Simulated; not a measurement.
# Simulated STM of butadiene on Mg(0001), bridge site, part 2 of 3

Aim: Tersoff-Hamann images and vacuum spectra of butadiene on Mg(0001), bridge site.

Plane-wave DFT, r2SCAN-D4, built-in PAW (the session's first sound run).

So far, work function, upper face (eV): step 2 (relaxing the slab) 3.41.

**3. Images and spectra**

This step: plane-wave DFT, r2SCAN-D4, built-in PAW; Tersoff-Hamann images.

In the Tersoff-Hamann model the current follows the density of the states between the Fermi level and the bias, at the tip's place. That density is a faint tail, so the mesh is dense, empty bands are added and converged tightly, and narrow windows give the spectrum.

The input, input.yaml:

```yaml
crystal:
  lattice:
    - [9.63, 0.0, 0.0]
    - [4.815, 8.3398246384, 0.0]
    - [0.0, 0.0, 25.11304]
  atoms:
    - { symbol: Mg, position: [0.0, 0.0, 0.338469576] }
    - { symbol: Mg, position: [0.0, 0.33333333, 0.338469576] }
    - { symbol: Mg, position: [0.0, 0.66666667, 0.338469576] }
    - { symbol: Mg, position: [0.33333333, 0.0, 0.338469576] }
    - { symbol: Mg, position: [0.33333333, 0.33333333, 0.338469576] }
    - { symbol: Mg, position: [0.33333333, 0.66666667, 0.338469576] }
    - { symbol: Mg, position: [0.66666667, 0.0, 0.338469576] }
    - { symbol: Mg, position: [0.66666667, 0.33333333, 0.338469576] }
    - { symbol: Mg, position: [0.66666667, 0.66666667, 0.338469576] }
    - { symbol: Mg, position: [0.2234018767, 0.2206540779, 0.4423989592] }
    - { symbol: Mg, position: [0.2216948284, 0.5555071976, 0.4418638158] }
    - { symbol: Mg, position: [0.2212233318, 0.8909299573, 0.443500793] }
    - { symbol: Mg, position: [0.5554435544, 0.222322211, 0.4420768486] }
    - { symbol: Mg, position: [0.5563971032, 0.5553299944, 0.4419025116] }
    - { symbol: Mg, position: [0.5541484736, 0.8893485809, 0.4425918412] }
    - { symbol: Mg, position: [0.8892372457, 0.2205532531, 0.4423943799] }
    - { symbol: Mg, position: [0.8884735953, 0.556414226, 0.4420393933] }
    - { symbol: Mg, position: [0.8896741808, 0.8893802689, 0.4425077059] }
    - { symbol: Mg, position: [-0.0014366782, -0.0003396485, 0.5492389926] }
    - { symbol: Mg, position: [-0.0010666237, 0.3349797961, 0.5442174393] }
    - { symbol: Mg, position: [5.24221e-05, 0.6661495234, 0.5460446666] }
    - { symbol: Mg, position: [0.3345688692, 0.000353588, 0.5492341162] }
    - { symbol: Mg, position: [0.3329172235, 0.3339301437, 0.546010562] }
    - { symbol: Mg, position: [0.3347412738, 0.6643500689, 0.5443912401] }
    - { symbol: Mg, position: [0.6668178258, -0.0004360144, 0.5452412271] }
    - { symbol: Mg, position: [0.6662514445, 0.334034074, 0.5460869697] }
    - { symbol: Mg, position: [0.6671827338, 0.6661178229, 0.5461731381] }
    - { symbol: C, position: [0.3426415999, 0.0266305305, 0.6705230116] }
    - { symbol: C, position: [0.2525873375, 0.9555332896, 0.6704078696] }
    - { symbol: C, position: [0.0799205497, 0.0413051011, 0.6702762405] }
    - { symbol: C, position: [-0.0101858727, 0.9702586793, 0.6701634815] }
    - { symbol: H, position: [0.4721444233, -0.0426711923, 0.6717872845] }
    - { symbol: H, position: [0.2879319249, 0.15600442, 0.6716256228] }
    - { symbol: H, position: [0.311523017, 0.8253790136, 0.6700300156] }
    - { symbol: H, position: [1.0209972794, 0.1714623961, 0.6698672342] }
    - { symbol: H, position: [0.0444493703, 0.8408935385, 0.6713325897] }
    - { symbol: H, position: [0.8602924596, 1.039620735, 0.6712377574] }
kpoints:
  mp_grid: { grid: [6, 6, 1] }
hamiltonian:
  xc: r2scan
  dispersion: d4
scf:
  occupations: { method: fermi_dirac, width: 0.05 }
  convergence: { dr2_threshold: 1.0e-09 }
  n_extra_bands: 65
efield:
  axis: 3
  dipole_correction: true
  ramp_position: 0.97
  ramp_width: 0.06
output:
  band_densities:
    - { e_range: [-0.2, 0] }
    - { e_range: [-0.7, 0] }
    - { e_range: [-1.5, 0] }
    - { e_range: [0, 0.2] }
    - { e_range: [0, 0.7] }
    - { e_range: [0, 1.5] }
    - { e_range: [-2.0, -1.8] }
    - { e_range: [-1.8, -1.6] }
    - { e_range: [-1.6, -1.4] }
    - { e_range: [-1.4, -1.2] }
    - { e_range: [-1.2, -1.0] }
    - { e_range: [-1.0, -0.8] }
    - { e_range: [-0.8, -0.6] }
    - { e_range: [-0.6, -0.4] }
    - { e_range: [-0.4, -0.2] }
    - { e_range: [0.2, 0.4] }
    - { e_range: [0.4, 0.6] }
    - { e_range: [0.6, 0.8] }
    - { e_range: [0.8, 1.0] }
    - { e_range: [1.0, 1.2] }
    - { e_range: [1.2, 1.4] }
    - { e_range: [1.4, 1.6] }
    - { e_range: [1.6, 1.8] }
    - { e_range: [1.8, 2.0] }
  band_residual_tolerance: 0.0001
  dos: { projected: true, e_range: [-5, 4] }
  write_potential: true
  write_density: true
  volumetric_format: npy
basis:
  ecutwfc: "600 eV"
```

On the command line:

```
$ dft run input.yaml --threads 4 --pin off --max-ram 12288MiB --backend cpu --events-out ev --progress --plain --runs-dir out
```

Numbers of over 12 decimals in the logs are rounded to 6 here.

Output:

```text
[...]
Crystal: 37 atoms, lattice volume = 2016.891 Å³
Basis set: ecut = 600 eV, 67415 PW (Γ), exchange–correlation on 320×320×864 points (64 copies of the dense FFT grid, shifted against one another)
Bands: 211, of which v1, the nominal top of the filled ones, is band 146 counted from 1 (145 counted from 0)
Symmetry: 1 space group operations
[...]
k-points: 20 of 36 (time reversal used)
[...]
SCF iter   1: F=—  HF=-53109.990621 eV  |F-HF|=—  |Δ(HF+E_count)|=         —  Δρ=4.53e-3  dr2=3.84e-1  dr2_τ=7.91e-1  ethr=1.77e-3  p=-0.080 e·Å  D=-7.14e-3 V/Å  ΔV_dip=0.18 eV  dr2_dipole=4.37e-2  V_vac-E_F(+/−)=4.02/3.85 eV  ⟨swp⟩=9.6  Hψ=20209  notcnv=0  defer=536
[...]
SCF iter  11: F=-53109.877824 eV  HF=-53109.877824 eV  |F-HF|=2.33e-10  |Δ(HF+E_count)|=   2.51e-9  Δρ=6.51e-8  dr2=1.21e-10  dr2_τ=2.86e-12  ethr=1.00e-12  p=0.204 e·Å  D=1.83e-2 V/Å  ΔV_dip=-0.46 eV  dr2_dipole=1.97e-12  V_vac-E_F(+/−)=3.43/3.89 eV  ⟨swp⟩=27.5  Hψ=28243  notcnv=0
[...]
SCF 1 converged in 11 iterations: F = -53109.877824 eV  dr2 = 1.21e-10
[...]
WARN: The input density's exchange-correlation potential varies sharply where the density is thin. Do not read a vacuum level from v_tot or v_xc, or from such a field of the output density. On a cell that repeats whose density bears no net charge and no dipole along the vacuum's axis use v_es (v_loc + v_h of the components); under efield.dipole_correction with no amplitude use v_es + v_field, which holds any external [...]
SCF converged after 11 iterations
Free energy (F): -53109.877824 eV
[...]
Internal energy: -53109.756988 eV  (E = F + TS)
E sigma→0 (E₀):  -53109.817406 eV
Entropy (-TS):   -0.120836 eV (-3.266 meV/atom)
Fermi energy:    -0.472739 eV
Dipole field:    D = 0.018309 V/Å  (p = 0.204075 e·Å, saw-weighted, corrected)
Work function:   Φ+ = 3.4274 eV   Φ− = 3.8872 eV
[...]
--- Band table (eV; the first three rows and the last of 20) ---
  k-point 0: bands = [... 142 lower, -0.7273, -0.6366, -0.6342, -0.4337, -0.4250, 0.1475, 0.2178, 0.3638, ... 61 higher]
  k-point 1: bands = [... 142 lower, -0.7744, -0.5498, -0.5465, -0.4173, -0.4056, 0.0721, 0.3676, 0.4514, ... 61 higher]
  k-point 2: bands = [... 142 lower, -1.1092, -0.6241, -0.5750, -0.4348, -0.4190, -0.3797, 0.2426, 0.3646, ... 61 higher]
  k-point 19: bands = [... 142 lower, -0.8432, -0.7513, -0.3976, -0.3627, -0.3360, -0.3229, -0.3164, 0.1960, ... 61 higher]
--- Band densities, each state counted as filled ---
  window                                       electrons  max residual (eV)  cut levels
  e_range: [-0.2, 0]                            2.777778             2.3e-6           0
  e_range: [-0.7, 0]                            9.111111             2.3e-6           0
  e_range: [-1.5, 0]                           18.666667             2.3e-6           0
  e_range: [0, 0.2]                             2.722222             1.7e-5           0
  e_range: [0, 0.7]                             7.000000             3.6e-5           0
  e_range: [0, 1.5]                            19.833333             4.3e-5           0
  e_range: [-2, -1.8]                           2.500000             5.6e-7           0
  e_range: [-1.8, -1.6]                         1.611111             5.5e-7           0
  e_range: [-1.6, -1.4]                         2.166667             5.8e-7           0
  e_range: [-1.4, -1.2]                         1.611111             5.5e-7           0
  e_range: [-1.2, -1]                           1.833333             5.9e-7           0
  e_range: [-1, -0.8]                           2.944444             8.6e-7           0
  e_range: [-0.8, -0.6]                         3.777778             8.4e-7           0
  e_range: [-0.6, -0.4]                         2.166667             8.5e-7           0
  e_range: [-0.4, -0.2]                         2.277778             2.1e-6           0
  e_range: [0.2, 0.4]                           2.111111             3.0e-5           0
  e_range: [0.4, 0.6]                           1.111111             3.1e-5           0
  e_range: [0.6, 0.8]                           3.333333             4.3e-5           0
  e_range: [0.8, 1]                             3.055556             1.9e-5           0
  e_range: [1, 1.2]                             3.888889             3.3e-5           0
  e_range: [1.2, 1.4]                           1.833333             3.7e-5           0
  e_range: [1.4, 1.6]                           4.777778             3.4e-5           0
  e_range: [1.6, 1.8]                           1.611111             2.2e-5           0
  e_range: [1.8, 2]                             2.388889             2.3e-5           0
```

Wall time 18 min (4 threads of Arm Neoverse V2, shared host); peak memory 10 GiB.

In the SCF lines HF is the Harris–Foulkes energy and dr2 the Hartree energy of the density residual, in eV; the loop may stop once dr2 is under the threshold and the program's other checks hold. Hψ counts applications of the Hamiltonian.

Numbers from this step:

```yaml
energy_at_zero_smearing: -53109.8174 eV
work_function_upper_face: 3.427 eV
work_function_lower_face: 3.887 eV
dipole_along_the_normal: 0.2041 e·Å
decay_constant_at_minus_0p2_v: 1.098 Å⁻¹
decay_constant_at_minus_0p7_v: 1.109 Å⁻¹
decay_constant_at_minus_1p5_v: 1.146 Å⁻¹
decay_constant_at_plus_0p2_v: 1.082 Å⁻¹
decay_constant_at_plus_0p7_v: 1.061 Å⁻¹
decay_constant_at_plus_1p5_v: 0.9840 Å⁻¹
step_between_the_vacuum_levels: -0.4598 eV
```

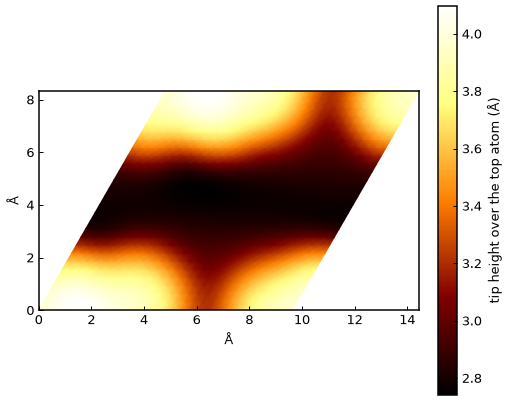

Tip height over the top atom over a1 and a2. Constant current at the density 3.325e-07 e/Å^3, sample bias +0.2 V. The cell is repeated, with its origin at the lower left corner.

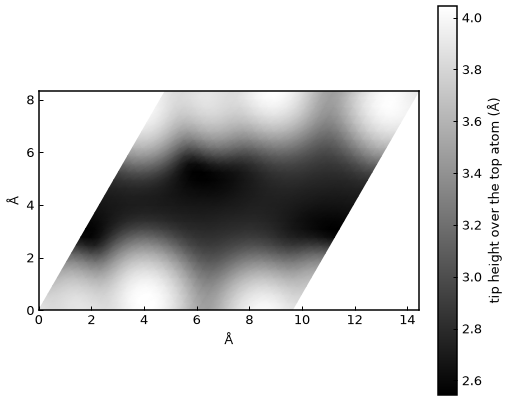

Tip height over the top atom over a1 and a2. Constant current at the density 2.216e-06 e/Å^3, sample bias +0.7 V. The cell is repeated, with its origin at the lower left corner.

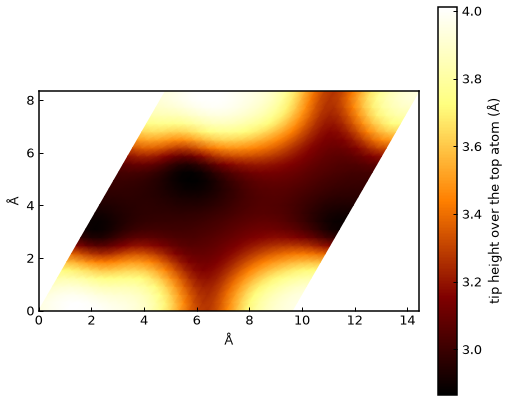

Tip height over the top atom over a1 and a2. Constant current at the density 3.805e-07 e/Å^3, sample bias -0.2 V. The cell is repeated, with its origin at the lower left corner.

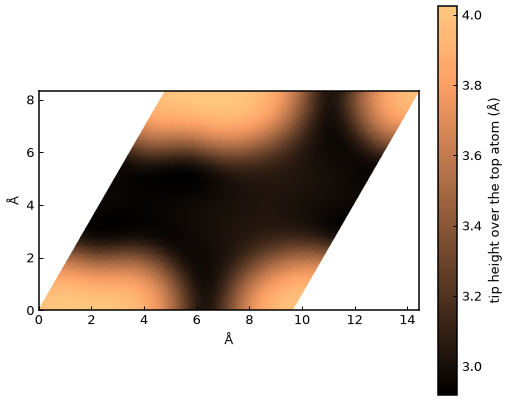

Tip height over the top atom over a1 and a2. Constant current at the density 1.652e-06 e/Å^3, sample bias -1.5 V. The cell is repeated, with its origin at the lower left corner.

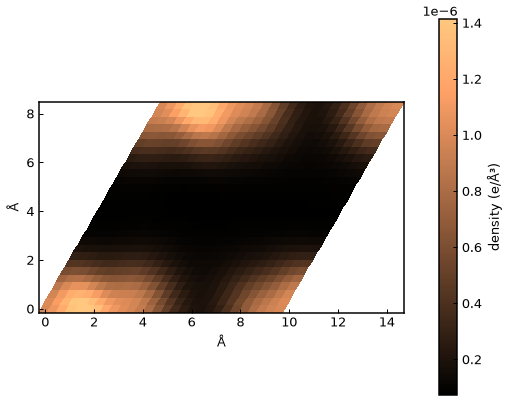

Density over a1 and a2. Constant height 3.5 Å over the top atom, sample bias +0.2 V. The cell is repeated, with its origin at the lower left corner.

Local density of states 4 A over the top atom against energy, zero at the Fermi level; values in e/(Å³ eV):

```tsv
energy (eV)	mean over the cell	over C (atom 28)	over H (atom 32)
-1.90	1.6e-7	5.3e-7	3.6e-7
-1.70	1.3e-7	4.5e-7	3.4e-7
-1.50	1.3e-7	4.4e-7	3.2e-7
-1.30	1.6e-7	5.5e-7	4.1e-7
-1.10	4.0e-8	1.5e-7	1.4e-7
-0.90	2.5e-7	6.2e-7	4.8e-7
-0.70	5.2e-7	1.1e-6	7.8e-7
-0.50	4.2e-7	7.9e-7	5.4e-7
-0.30	4.8e-7	1.1e-6	1.1e-6
-0.10	6.3e-7	1.3e-6	1.2e-6
0.10	5.6e-7	1.3e-6	1.2e-6
0.30	7.0e-7	1.4e-6	1.6e-6
0.50	7.8e-7	1.6e-6	1.5e-6
0.70	3.8e-6	7.8e-6	1.5e-5
0.90	7.7e-6	1.9e-5	3.4e-5
1.10	8.8e-6	1.9e-5	3.5e-5
1.30	3.3e-6	7.8e-6	1.3e-5
1.50	5.8e-6	1.0e-5	2.0e-5
1.70	3.2e-6	3.9e-6	7.9e-6
1.90	6.7e-6	6.6e-6	8.5e-6
```

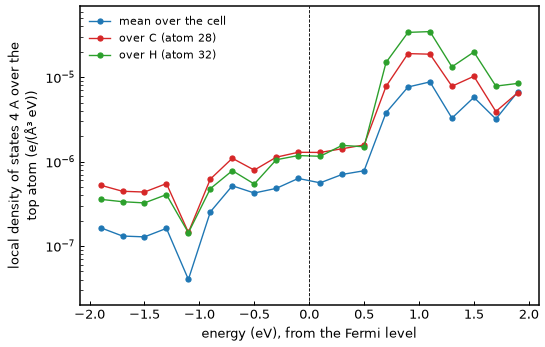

Local density of states 4 A over the top atom, plotted against energy.

States from -1.5 to 0 eV. Planar mean of the window's density against height over the top atom:

```tsv
height over the top atom (Å)	planar mean of the window's density (e/Å³)
1.50	2.1e-4
1.75	1.1e-4
2.00	6.0e-5
2.25	3.2e-5
2.50	1.8e-5
2.75	9.7e-6
3.00	5.3e-6
3.25	3.0e-6
3.50	1.7e-6
3.75	9.3e-7
4.00	5.2e-7
4.25	3.0e-7
4.50	1.7e-7
4.75	9.6e-8
5.00	5.5e-8
5.25	3.1e-8
5.50	1.8e-8
5.75	1.0e-8
6.00	5.5e-9
6.25	3.0e-9
6.50	1.5e-9
6.75	7.2e-10
```

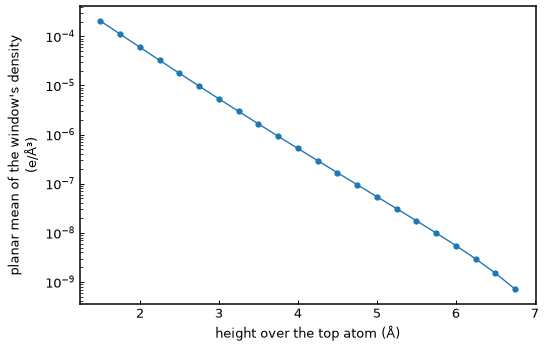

Planar mean of the window's density against height over the top atom.

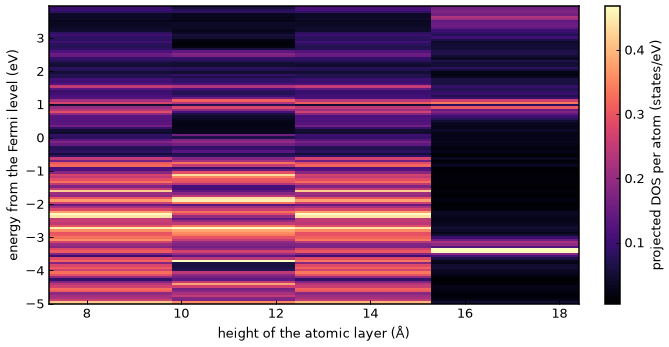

Projected DOS per atom over height of the atomic layer and energy from the Fermi level. Layers: Mg9 Mg9 Mg9 H6C4 from below.

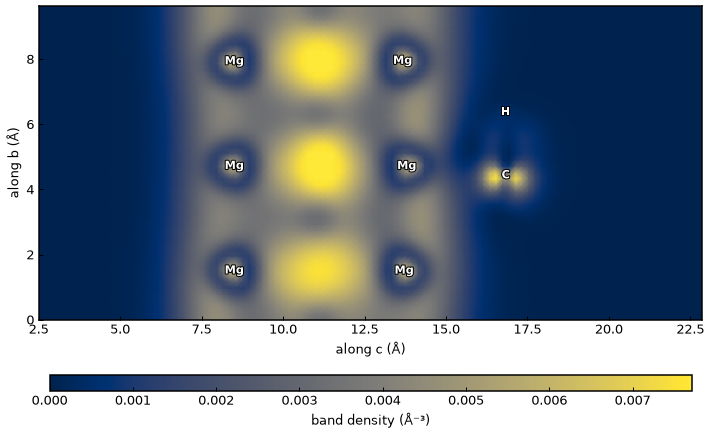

Band density in the cb plane at fractional x = 0.000, with atoms of Mg and C and H within 0.2 Å of it. The map starts off the cell's origin, so that atoms lie inside it. The far vacuum is left out of the map.

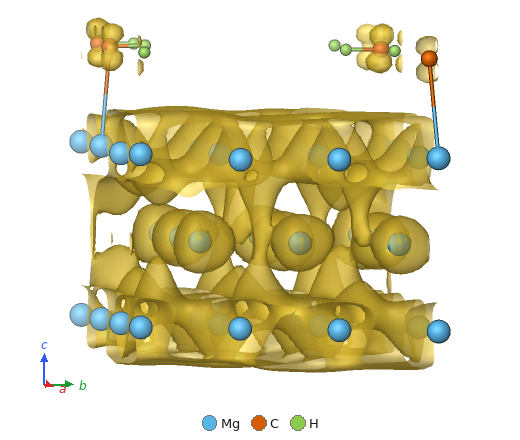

Surface of band density = 0.0033 Å⁻³, which holds about 70 % of the integral of its size. Bonds to atoms that aren't drawn are left out.

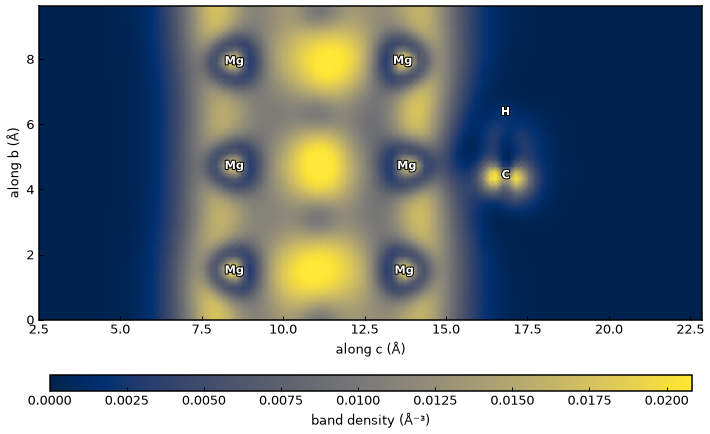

Band density in the cb plane at fractional x = 0.000, with atoms of Mg and C and H within 0.2 Å of it. The map starts off the cell's origin, so that atoms lie inside it. The far vacuum is left out of the map.

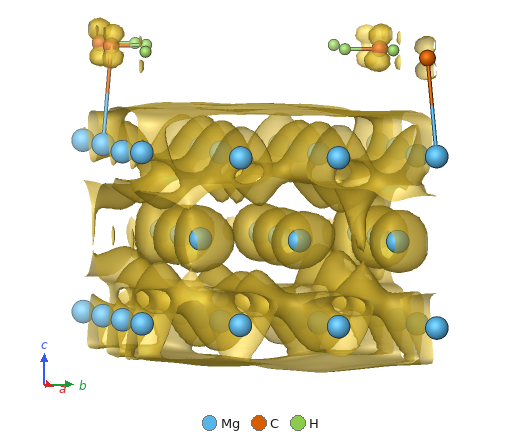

Surface of band density = 0.011 Å⁻³, which holds about 70 % of the integral of its size. Bonds to atoms that aren't drawn are left out.

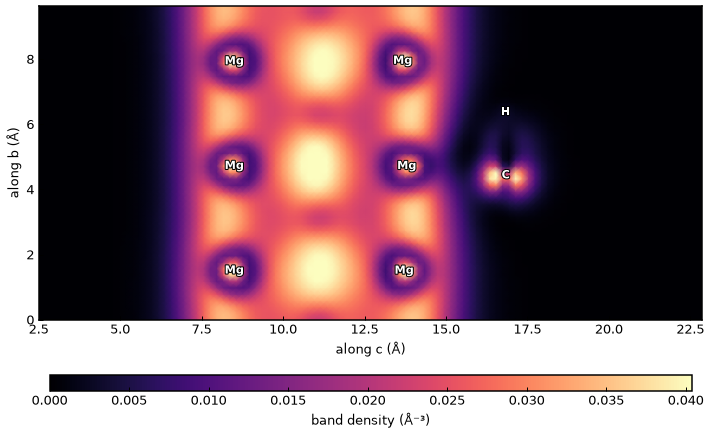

Band density in the cb plane at fractional x = 0.000, with atoms of Mg and C and H within 0.2 Å of it. The map starts off the cell's origin, so that atoms lie inside it. The far vacuum is left out of the map.

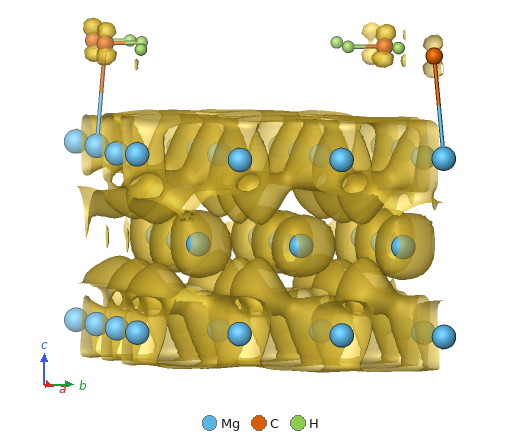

Surface of band density = 0.024 Å⁻³, which holds about 70 % of the integral of its size. Bonds to atoms that aren't drawn are left out.

By hand: a state at energy E under a flat barrier decays with κ = 0.512 √(barrier in eV) Å⁻¹. For the window at +0.2 V the mean barrier is 3.43 − (+0.10) = 3.33 eV, so κ = 0.93 Å⁻¹ for states at the zone centre; the fit gives 1.08 Å⁻¹. It is larger, as for states with momentum along the surface, which decay faster.

Over the biases and setpoints the corrugation runs from 1.1 to 2.1 Å.

(Part 2 of 3 ends here.)

[Logs are printed without paths, hosts, clocks, repeated set-up lines and the standing remarks that a program may print on its own settings, such as how far it seeks lower states.]

[Hosts, paths, dates, database ids (printed as entryN), source tags and the programs' standing remarks are cut or masked in the printed files.]
